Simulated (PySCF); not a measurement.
**C2H6BF2GeO (SMILES C[C@H]([O])[GeH2][B](F)F) (doublet): density, localisation and related maps**

Input file:

```
{"job": {"kind": "epr", "basis": "pcH-1"}, "charge": 0, "multiplicity": 2}
C     -1.534633     0.867783     0.132276
C     -1.059984    -0.197804    -0.827262
O     -1.631706    -1.295994    -0.937663
Ge     0.848520    -1.107528     0.183597
B      2.244124     0.308680     0.456795
F      2.210138     1.138999     1.481835
F      3.081281     0.652242    -0.502740
H     -1.897508     0.415076     1.052384
H     -0.749810     1.590693     0.349976
H     -2.366243     1.394556    -0.338019
H     -0.516700     0.214768    -1.704464
H      1.148358    -2.238870    -0.757597
H      0.219773    -1.742112     1.393154
```

Launched as:

```sh
OMP_NUM_THREADS=1 python probes_run.py task.json out
```

Geometry: GFN2-xTB.

These are results of UKS B3LYP, def2-TZVP-core on Ge, pcH-1 on B C F H O, non-relativistic, mean-field spin-orbit, GIAO in PySCF 2.14.0, density-fitted response routines, not measurements.

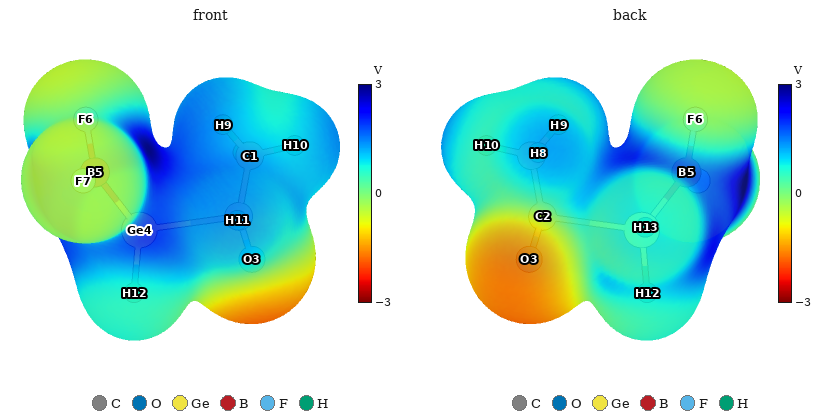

Figure 1. The electrostatic potential painted on the density surface at 0.004 e/bohr³, seen from the front and from behind; the colour scale runs from red (negative) to blue (positive).

Question: Where is the surface potential most negative and most positive?

Answer: The most negative region (about −1.8 V) lies over O3, the most positive (about +2.9 V) over B5. O3 is the likeliest acceptor of a hydrogen bond.

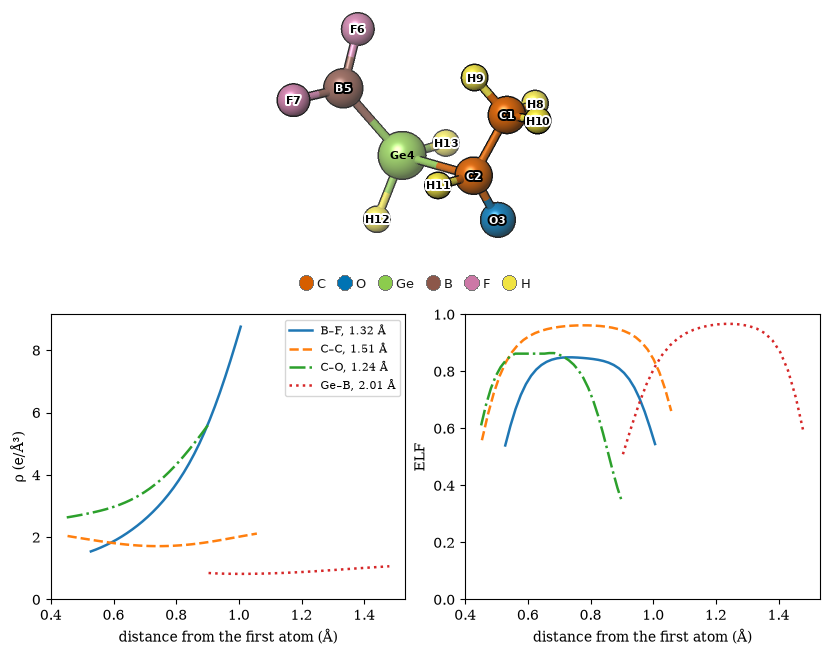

Figure 2. Total electron density and ELF along straight lines between neighbouring atoms. The curves leave out the atomic cores. The structure is drawn too.

Question: What kind of bonding do the profiles show?

Answer: B–F (1.32 Å): ρ is about 2.2 e/Å³ halfway; the ELF peaks at about 0.85 between the atoms (a shared but strongly polarised pair).
C–C (1.51 Å): ρ at the midpoint is about 1.7 e/Å³; the ELF peaks at about 0.95 between the atoms, as expected for a shared electron pair.
C–O (1.24 Å): the density is about 3.1 e/Å³ at the midpoint; the ELF peaks at about 0.85 between the atoms: a short, strongly polar bond.
Ge–B (2.01 Å): the density is about 0.82 e/Å³ at the midpoint; the ELF peaks at about 0.95 between the atoms, as expected for localised, covalent bonding.

The PySCF run behind this (13 atoms in its input) took 3.1 min of wall time on one thread of Arm Neoverse V1, with a peak memory of 1.2 GiB. The host was shared with other jobs, which can slow a run.
